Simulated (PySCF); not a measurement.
# C5H6F2: core binding energies at several levels of theory, part 2 of 4

PySCF 2.14.0. Atoms count from 0. The steps go on from the part before.

## 5. Core-electron binding energies: PBE0, X2C

The job: settings as JSON, then the geometry in Å.

```
{"job": {"kind": "xps", "xc": "PBE0"}, "charge": 0, "multiplicity": 1}
C     -1.306308     0.952162    -0.781747
C     -0.573897     0.398401     0.417870
F     -1.507184    -0.036869     1.343306
C      0.332734    -0.760205     0.078998
C      1.531191    -1.118487     0.981919
C      1.768182    -0.586566    -0.168291
F      2.634195    -0.173365    -1.051577
H     -0.594857     1.362657    -1.513543
H     -1.891382     0.159100    -1.272266
H     -1.996941     1.751031    -0.475670
H      0.026287     1.189461     0.904765
H     -0.211730    -1.584275    -0.417703
H      1.804715    -1.560854     1.933488
```

With the program's defaults for keys left out, this is: delta-SCF UKS PBE0, pcX-2 on the ionised atom, pcseg-1 elsewhere, spin-free X2C.

Log:

```text
ground state, core basis on atom 0 (C), 159 functions
  cycle   1  E = -393.41387574  |g| = 5.60e-01
  cycle   2  E = -393.37136204  |g| = 7.53e-01
  cycle   3  E = -393.47231965  |g| = 1.04e-01
  cycle   4  E = -393.47439861  |g| = 4.72e-02
  cycle   5  E = -393.47487858  |g| = 1.30e-02
  cycle   6  E = -393.47491073  |g| = 3.87e-03
  cycle   7  E = -393.47491422  |g| = 7.59e-04
  cycle   8  E = -393.47491561  |g| = 1.34e-04
  E(ground) = -393.47488783 Eh
hole in C 1s of atom 0
  cycle   1  E = -382.25486253  |g| = 1.51e+00
  cycle   2  E = -381.94392098  |g| = 1.56e+00
  cycle   3  E = -382.77134651  |g| = 2.72e-01
  cycle   4  E = -382.79201175  |g| = 1.52e-01
  cycle   5  E = -382.80032564  |g| = 2.90e-02
  cycle   6  E = -382.80063956  |g| = 1.31e-02
  cycle   7  E = -382.80071540  |g| = 3.43e-03
  cycle   8  E = -382.80072213  |g| = 1.44e-03
  cycle   9  E = -382.80072477  |g| = 5.05e-04
  cycle  10  E = -382.80072454  |g| = 3.30e-04
  E(ion) = -382.80074188 Eh   <S^2> = 0.7625   hole on atom = 1.000   binding energy = 290.458 eV
ground state, core basis on atom 1 (C), 159 functions
  cycle   1  E = -393.48004476  |g| = 6.12e-02
  cycle   2  E = -393.47999670  |g| = 2.82e-02
  cycle   3  E = -393.48004396  |g| = 2.39e-02
  cycle   4  E = -393.48014876  |g| = 2.88e-03
  cycle   5  E = -393.48014976  |g| = 3.68e-04
  E(ground) = -393.48012160 Eh
hole in C 1s of atom 1
  cycle   1  E = -382.18251793  |g| = 1.52e+00
  cycle   2  E = -381.11554928  |g| = 2.08e+00
  cycle   3  E = -382.66940380  |g| = 3.71e-01
  cycle   4  E = -382.72268366  |g| = 1.43e-01
  cycle   5  E = -382.73169549  |g| = 4.49e-02
  cycle   6  E = -382.73255188  |g| = 1.27e-02
  cycle   7  E = -382.73263052  |g| = 4.72e-03
  cycle   8  E = -382.73264336  |g| = 3.06e-03
  cycle   9  E = -382.73265049  |g| = 9.75e-04
  cycle  10  E = -382.73265129  |g| = 6.17e-04
  cycle  11  E = -382.73265188  |g| = 1.56e-04
  E(ion) = -382.73265940 Eh   <S^2> = 0.7653   hole on atom = 1.000   binding energy = 292.453 eV
ground state, core basis on atom 2 (F), 159 functions
  cycle   1  E = -393.52608335  |g| = 1.11e-01
  cycle   2  E = -393.52585518  |g| = 5.37e-02
  cycle   3  E = -393.52592577  |g| = 4.97e-02
  cycle   4  E = -393.52628788  |g| = 3.09e-03
  cycle   5  E = -393.52628978  |g| = 8.94e-04
  cycle   6  E = -393.52628936  |g| = 1.93e-04
  E(ground) = -393.52627829 Eh
hole in F 1s of atom 2
  cycle   1  E = -367.22263726  |g| = 2.60e+00
  cycle   2  E = -367.22263430  |g| = 2.07e+00
  cycle   3  E = -368.08454568  |g| = 3.44e-01
  cycle   4  E = -368.10451294  |g| = 2.20e-01
  cycle   5  E = -368.12691190  |g| = 4.75e-02
  cycle   6  E = -368.12783802  |g| = 1.92e-02
  cycle   7  E = -368.12801199  |g| = 3.31e-03
  cycle   8  E = -368.12801624  |g| = 1.12e-03
  cycle   9  E = -368.12801598  |g| = 3.73e-04
  E(ion) = -368.12794291 Eh   <S^2> = 0.7555   hole on atom = 1.000   binding energy = 691.124 eV
ground state, core basis on atom 3 (C), 159 functions
  cycle   1  E = -393.47723592  |g| = 7.66e-02
  cycle   2  E = -393.47677175  |g| = 7.37e-02
  cycle   3  E = -393.47759876  |g| = 2.06e-02
  cycle   4  E = -393.47766829  |g| = 4.05e-03
  cycle   5  E = -393.47767054  |g| = 7.92e-04
  cycle   6  E = -393.47767034  |g| = 2.02e-04
  E(ground) = -393.47763332 Eh
hole in C 1s of atom 3
  cycle   1  E = -382.21634891  |g| = 1.52e+00
  cycle   2  E = -381.56568752  |g| = 1.85e+00
  cycle   3  E = -382.72763979  |g| = 3.54e-01
  cycle   4  E = -382.76584566  |g| = 1.80e-01
  cycle   5  E = -382.77597950  |g| = 4.12e-02
  cycle   6  E = -382.77660088  |g| = 9.60e-03
  cycle   7  E = -382.77665011  |g| = 2.64e-03
  cycle   8  E = -382.77665665  |g| = 1.92e-03
  cycle   9  E = -382.77665939  |g| = 9.39e-04
  cycle  10  E = -382.77665983  |g| = 3.90e-04
  E(ion) = -382.77664246 Eh   <S^2> = 0.7658   hole on atom = 1.000   binding energy = 291.189 eV
ground state, core basis on atom 4 (C), 159 functions
  cycle   1  E = -393.47795074  |g| = 6.14e-02
  cycle   2  E = -393.47783034  |g| = 3.13e-02
  cycle   3  E = -393.47785240  |g| = 2.97e-02
  cycle   4  E = -393.47805599  |g| = 5.21e-03
  cycle   5  E = -393.47806221  |g| = 4.00e-04
  E(ground) = -393.47820265 Eh
hole in C 1s of atom 4
  cycle   1  E = -382.22615080  |g| = 1.52e+00
  cycle   2  E = -381.50522977  |g| = 1.86e+00
  cycle   3  E = -382.70846547  |g| = 4.57e-01
  cycle   4  E = -382.77511199  |g| = 2.27e-01
  cycle   5  E = -382.79256202  |g| = 5.76e-02
  cycle   6  E = -382.79373265  |g| = 1.61e-02
  cycle   7  E = -382.79388050  |g| = 5.07e-03
  cycle   8  E = -382.79391539  |g| = 3.61e-03
  cycle   9  E = -382.79393606  |g| = 1.55e-03
  cycle  10  E = -382.79394377  |g| = 8.59e-04
  cycle  11  E = -382.79394408  |g| = 3.69e-04
  E(ion) = -382.79405124 Eh   <S^2> = 0.7812   hole on atom = 1.000   binding energy = 290.731 eV
ground state, core basis on atom 5 (C), 159 functions
  cycle   1  E = -393.48252245  |g| = 6.38e-02
  cycle   2  E = -393.48220524  |g| = 4.62e-02
  cycle   3  E = -393.48243109  |g| = 3.34e-02
  cycle   4  E = -393.48269240  |g| = 5.62e-03
  cycle   5  E = -393.48269800  |g| = 2.43e-04
  E(ground) = -393.48263226 Eh
hole in C 1s of atom 5
  cycle   1  E = -382.15236288  |g| = 1.52e+00
  cycle   2  E = -381.06019828  |g| = 2.12e+00
  cycle   3  E = -382.60038545  |g| = 4.97e-01
  cycle   4  E = -382.66456809  |g| = 3.33e-01
  cycle   5  E = -382.70924278  |g| = 8.87e-02
  cycle   6  E = -382.71201041  |g| = 1.95e-02
  cycle   7  E = -382.71223691  |g| = 7.12e-03
  cycle   8  E = -382.71231596  |g| = 5.22e-03
  cycle   9  E = -382.71237216  |g| = 2.85e-03
  cycle  10  E = -382.71241345  |g| = 1.19e-03
  cycle  11  E = -382.71241683  |g| = 4.98e-04
  E(ion) = -382.71236291 Eh   <S^2> = 0.7996   hole on atom = 1.000   binding energy = 293.074 eV
ground state, core basis on atom 6 (F), 159 functions
  cycle   1  E = -393.52677867  |g| = 1.12e-01
  cycle   2  E = -393.52650226  |g| = 5.85e-02
  cycle   3  E = -393.52661224  |g| = 5.21e-02
  cycle   4  E = -393.52700536  |g| = 4.98e-03
  cycle   5  E = -393.52701188  |g| = 8.35e-04
  cycle   6  E = -393.52701156  |g| = 2.04e-04
  E(ground) = -393.52696343 Eh
hole in F 1s of atom 6
  cycle   1  E = -367.14679397  |g| = 2.60e+00
  cycle   2  E = -366.69763296  |g| = 2.31e+00
  cycle   3  E = -367.69697037  |g| = 8.47e-01
  cycle   4  E = -367.93785113  |g| = 4.96e-01
  cycle   5  E = -368.05496293  |g| = 4.95e-02
  cycle   6  E = -368.05560603  |g| = 3.22e-02
  cycle   7  E = -368.05611338  |g| = 5.26e-03
  cycle   8  E = -368.05612530  |g| = 2.10e-03
  cycle   9  E = -368.05612729  |g| = 6.74e-04
  cycle  10  E = -368.05612788  |g| = 3.67e-04
  E(ion) = -368.05607764 Eh   <S^2> = 0.7563   hole on atom = 1.000   binding energy = 693.098 eV
```

Wall time 69 s (1 thread of Arm Neoverse V1, shared host); peak memory 0.62 GiB.

Binding energies by hole, beside the orbital energy of the ground state; the difference holds orbital relaxation and, for a density functional, its self-interaction error:

```tsv
hole	stands for	environment	ΔSCF (eV)	−ε (eV)	⟨S²⟩
C1s on C0	C0	methyl carbon	290.46	278.3	0.763
C1s on C1	C1	sp3 CH bonded to F	292.45	280.5	0.765
F1s on F2	F2	fluorine on an sp3 carbon	691.12	674.0	0.756
C1s on C3	C3	three-membered-ring carbon	291.19	279.5	0.766
C1s on C4	C4	alkene CH	290.73	279.2	0.781
C1s on C5	C5	fully substituted alkene carbon bonded to F	293.07	281.3	0.800
F1s on F6	F6	vinylic fluorine	693.10	676.1	0.756
```

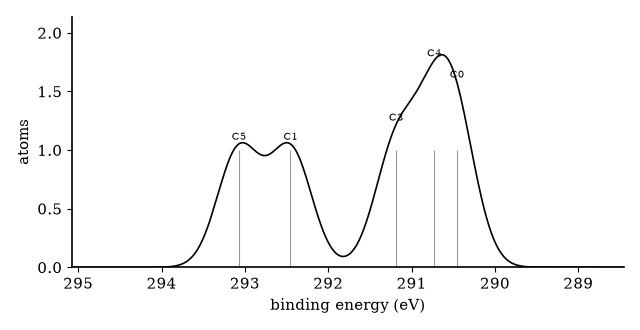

The C1s photoelectron lines, weighted by the number of atoms. Lines are broadened to a width of 0.60 eV (Gaussian).

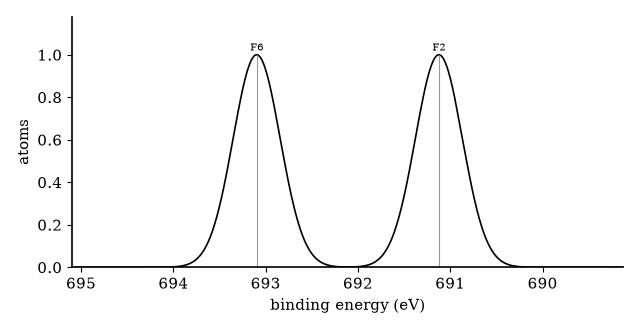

The F1s photoelectron lines, weighted by the number of atoms. Lines are broadened to a width of 0.60 eV (Gaussian).

## 6. X-ray photoelectron lines: PBE, X2C

Same as in step 5 but for these lines:

```diff
@@ -1,2 +1,2 @@
-{"job": {"kind": "xps", "xc": "PBE0"}, "charge": 0, "multiplicity": 1}
+{"job": {"kind": "xps", "xc": "PBE"}, "charge": 0, "multiplicity": 1}
 C     -1.306308     0.952162    -0.781747
```

With the program's defaults for keys left out, this is: delta-SCF UKS PBE, pcX-2 on the ionised atom, pcseg-1 elsewhere, spin-free X2C.

Log:

```text
ground state, core basis on atom 0 (C), 159 functions
  cycle   1  E = -393.37960417  |g| = 6.27e-01
  cycle   2  E = -393.22494804  |g| = 1.06e+00
  cycle   3  E = -393.44676335  |g| = 2.60e-01
  cycle   4  E = -393.46268946  |g| = 7.58e-02
  cycle   5  E = -393.46381742  |g| = 2.88e-02
  cycle   6  E = -393.46399403  |g| = 5.86e-03
  cycle   7  E = -393.46400143  |g| = 2.51e-03
  cycle   8  E = -393.46400093  |g| = 4.13e-04
  E(ground) = -393.46398327 Eh
hole in C 1s of atom 0
  cycle   1  E = -382.25729440  |g| = 1.52e+00
  cycle   2  E = -381.08311893  |g| = 2.13e+00
  cycle   3  E = -382.71610346  |g| = 4.45e-01
  cycle   4  E = -382.74165929  |g| = 3.84e-01
  cycle   5  E = -382.79766841  |g| = 1.24e-01
  cycle   6  E = -382.80359920  |g| = 5.42e-02
  cycle   7  E = -382.80488602  |g| = 1.51e-02
  cycle   8  E = -382.80498846  |g| = 2.90e-03
  cycle   9  E = -382.80499193  |g| = 1.68e-03
  cycle  10  E = -382.80499153  |g| = 4.23e-04
  E(ion) = -382.80503314 Eh   <S^2> = 0.7602   hole on atom = 1.000   binding energy = 290.045 eV
ground state, core basis on atom 1 (C), 159 functions
  cycle   1  E = -393.46835357  |g| = 7.66e-02
  cycle   2  E = -393.46799028  |g| = 5.29e-02
  cycle   3  E = -393.46809672  |g| = 4.78e-02
  cycle   4  E = -393.46849963  |g| = 7.00e-03
  cycle   5  E = -393.46850886  |g| = 1.90e-03
  cycle   6  E = -393.46851124  |g| = 5.83e-04
  cycle   7  E = -393.46850967  |g| = 9.88e-05
  E(ground) = -393.46848659 Eh
hole in C 1s of atom 1
  cycle   1  E = -382.18809098  |g| = 1.53e+00
  cycle   2  E = -378.53935122  |g| = 2.97e+00
  cycle   3  E = -382.21851428  |g| = 1.10e+00
  cycle   4  E = -382.64035986  |g| = 5.35e-01
  cycle   5  E = -382.72124432  |g| = 2.23e-01
  cycle   6  E = -382.73453987  |g| = 1.05e-01
  cycle   7  E = -382.73941202  |g| = 3.80e-02
  cycle   8  E = -382.74007547  |g| = 9.56e-03
  cycle   9  E = -382.74011063  |g| = 3.73e-03
  cycle  10  E = -382.74011671  |g| = 9.52e-04
  cycle  11  E = -382.74011641  |g| = 4.49e-04
  E(ion) = -382.74014395 Eh   <S^2> = 0.7620   hole on atom = 1.000   binding energy = 291.933 eV
ground state, core basis on atom 2 (F), 159 functions
  cycle   1  E = -393.51466235  |g| = 1.39e-01
  cycle   2  E = -393.51375847  |g| = 8.90e-02
  cycle   3  E = -393.51361277  |g| = 9.45e-02
  cycle   4  E = -393.51492909  |g| = 9.84e-03
  cycle   5  E = -393.51495281  |g| = 1.77e-03
  cycle   6  E = -393.51495263  |g| = 6.96e-04
  cycle   7  E = -393.51495351  |g| = 1.45e-04
  E(ground) = -393.51495325 Eh
hole in F 1s of atom 2
  cycle   1  E = -367.21768695  |g| = 2.61e+00
  cycle   2  E = -365.71911828  |g| = 2.76e+00
  cycle   3  E = -367.57273740  |g| = 1.03e+00
  cycle   4  E = -368.04782320  |g| = 4.30e-01
  cycle   5  E = -368.11833881  |g| = 1.32e-01
  cycle   6  E = -368.12431214  |g| = 6.66e-02
  cycle   7  E = -368.12628285  |g| = 1.99e-02
  cycle   8  E = -368.12646527  |g| = 6.32e-03
  cycle   9  E = -368.12648110  |g| = 2.59e-03
  cycle  10  E = -368.12648419  |g| = 6.33e-04
  cycle  11  E = -368.12648391  |g| = 1.52e-04
  E(ion) = -368.12640086 Eh   <S^2> = 0.7545   hole on atom = 1.000   binding energy = 690.858 eV
ground state, core basis on atom 3 (C), 159 functions
  cycle   1  E = -393.46548814  |g| = 8.09e-02
  cycle   2  E = -393.46474939  |g| = 7.47e-02
  cycle   3  E = -393.46538442  |g| = 4.53e-02
  cycle   4  E = -393.46573464  |g| = 9.21e-03
  cycle   5  E = -393.46575368  |g| = 2.55e-03
  cycle   6  E = -393.46575663  |g| = 4.70e-04
  E(ground) = -393.46572149 Eh
hole in C 1s of atom 3
  cycle   1  E = -382.22054574  |g| = 1.53e+00
  cycle   2  E = -380.71847940  |g| = 2.39e+00
  cycle   3  E = -382.67975381  |g| = 5.20e-01
  cycle   4  E = -382.72925869  |g| = 4.04e-01
  cycle   5  E = -382.77862808  |g| = 9.36e-02
  cycle   6  E = -382.78170671  |g| = 3.47e-02
  cycle   7  E = -382.78219950  |g| = 1.52e-02
  cycle   8  E = -382.78230749  |g| = 3.73e-03
  cycle   9  E = -382.78231481  |g| = 1.35e-03
  cycle  10  E = -382.78231519  |g| = 4.48e-04
  E(ion) = -382.78230603 Eh   <S^2> = 0.7625   hole on atom = 1.000   binding energy = 290.711 eV
ground state, core basis on atom 4 (C), 159 functions
  cycle   1  E = -393.46619030  |g| = 7.58e-02
  cycle   2  E = -393.46564264  |g| = 5.28e-02
  cycle   3  E = -393.46522403  |g| = 6.65e-02
  cycle   4  E = -393.46627052  |g| = 1.57e-02
  cycle   5  E = -393.46632580  |g| = 1.33e-03
  cycle   6  E = -393.46632749  |g| = 4.69e-04
  E(ground) = -393.46653180 Eh
hole in C 1s of atom 4
  cycle   1  E = -382.23091331  |g| = 1.53e+00
  cycle   2  E = -380.55263916  |g| = 2.39e+00
  cycle   3  E = -382.64555919  |g| = 6.11e-01
  cycle   4  E = -382.72276405  |g| = 4.76e-01
  cycle   5  E = -382.78904883  |g| = 1.56e-01
  cycle   6  E = -382.79861923  |g| = 3.57e-02
  cycle   7  E = -382.79921236  |g| = 5.37e-03
  cycle   8  E = -382.79922365  |g| = 3.06e-03
  cycle   9  E = -382.79922788  |g| = 1.13e-03
  cycle  10  E = -382.79922936  |g| = 6.00e-04
  cycle  11  E = -382.79922887  |g| = 3.03e-04
  E(ion) = -382.79938202 Eh   <S^2> = 0.7716   hole on atom = 1.000   binding energy = 290.268 eV
ground state, core basis on atom 5 (C), 159 functions
  cycle   1  E = -393.47041278  |g| = 7.90e-02
  cycle   2  E = -393.46921325  |g| = 7.84e-02
  cycle   3  E = -393.46961165  |g| = 6.43e-02
  cycle   4  E = -393.47056074  |g| = 2.19e-02
  cycle   5  E = -393.47065189  |g| = 9.69e-04
  cycle   6  E = -393.47065335  |g| = 4.45e-04
  E(ground) = -393.47057774 Eh
hole in C 1s of atom 5
  cycle   1  E = -382.16009929  |g| = 1.53e+00
  cycle   2  E = -374.33133703  |g| = 3.92e+00
  cycle   3  E = -382.02299554  |g| = 1.35e+00
  cycle   4  E = -382.64277693  |g| = 4.68e-01
  cycle   5  E = -382.68908581  |g| = 2.95e-01
  cycle   6  E = -382.71399496  |g| = 1.10e-01
  cycle   7  E = -382.71833122  |g| = 4.58e-02
  cycle   8  E = -382.71930041  |g| = 1.35e-02
  cycle   9  E = -382.71937189  |g| = 6.16e-03
  cycle  10  E = -382.71939137  |g| = 1.29e-03
  cycle  11  E = -382.71939340  |g| = 6.62e-04
  cycle  12  E = -382.71939568  |g| = 5.06e-04
  cycle  13  E = -382.71939451  |g| = 9.44e-05
  E(ion) = -382.71932831 Eh   <S^2> = 0.7805   hole on atom = 1.000   binding energy = 292.556 eV
ground state, core basis on atom 6 (F), 159 functions
  cycle   1  E = -393.51456219  |g| = 1.41e-01
  cycle   2  E = -393.51313480  |g| = 1.07e-01
  cycle   3  E = -393.51301801  |g| = 1.07e-01
  cycle   4  E = -393.51474861  |g| = 2.64e-02
  cycle   5  E = -393.51492700  |g| = 1.33e-03
  cycle   6  E = -393.51492675  |g| = 8.99e-04
  cycle   7  E = -393.51492414  |g| = 1.27e-04
  E(ground) = -393.51487976 Eh
hole in F 1s of atom 6
  cycle   1  E = -367.14134765  |g| = 2.61e+00
  cycle   2  E = -364.53890489  |g| = 3.07e+00
  cycle   3  E = -366.65415043  |g| = 1.64e+00
  cycle   4  E = -367.95747015  |g| = 4.74e-01
  cycle   5  E = -367.96393192  |g| = 4.24e-01
  cycle   6  E = -368.04935860  |g| = 1.15e-01
  cycle   7  E = -368.05427068  |g| = 3.34e-02
  cycle   8  E = -368.05470797  |g| = 8.04e-03
  cycle   9  E = -368.05473715  |g| = 2.22e-03
  cycle  10  E = -368.05473858  |g| = 6.65e-04
  cycle  11  E = -368.05473927  |g| = 2.17e-04
  E(ion) = -368.05469360 Eh   <S^2> = 0.7551   hole on atom = 1.000   binding energy = 692.807 eV
```

Wall time 37 s (1 thread of Arm Neoverse V1, shared host); peak memory 0.57 GiB.

The holes in one table. −ε is the ground-state orbital energy:

```tsv
hole	stands for	environment	ΔSCF (eV)	−ε (eV)	⟨S²⟩
C1s on C0	C0	methyl carbon	290.04	269.1	0.760
C1s on C1	C1	sp3 CH bonded to F	291.93	271.1	0.762
F1s on F2	F2	fluorine on an sp3 carbon	690.86	659.9	0.754
C1s on C3	C3	three-membered-ring carbon	290.71	270.1	0.762
C1s on C4	C4	alkene CH	290.27	269.8	0.772
C1s on C5	C5	fully substituted alkene carbon bonded to F	292.56	271.9	0.780
F1s on F6	F6	vinylic fluorine	692.81	662.0	0.755
```

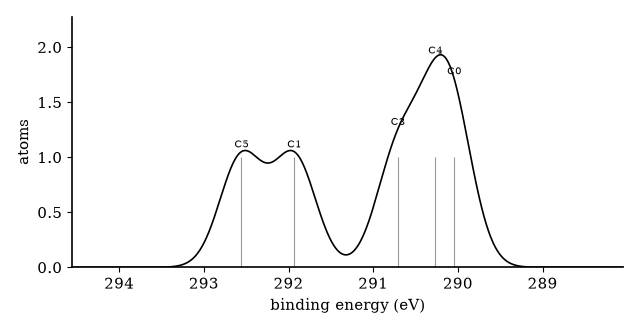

The C1s photoelectron lines, weighted by the number of atoms. Lines are broadened to a width of 0.60 eV (Gaussian).

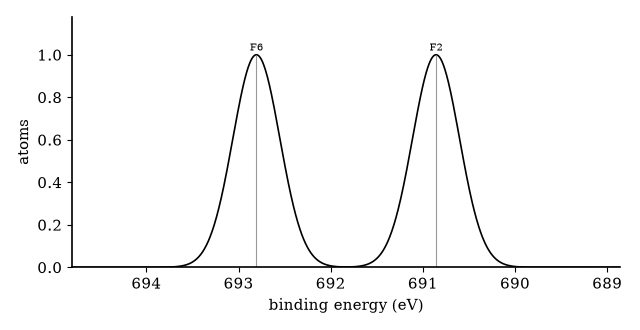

The F1s photoelectron lines, weighted by the number of atoms. Lines are broadened to a width of 0.60 eV (Gaussian).

[end of part 2 of 4]
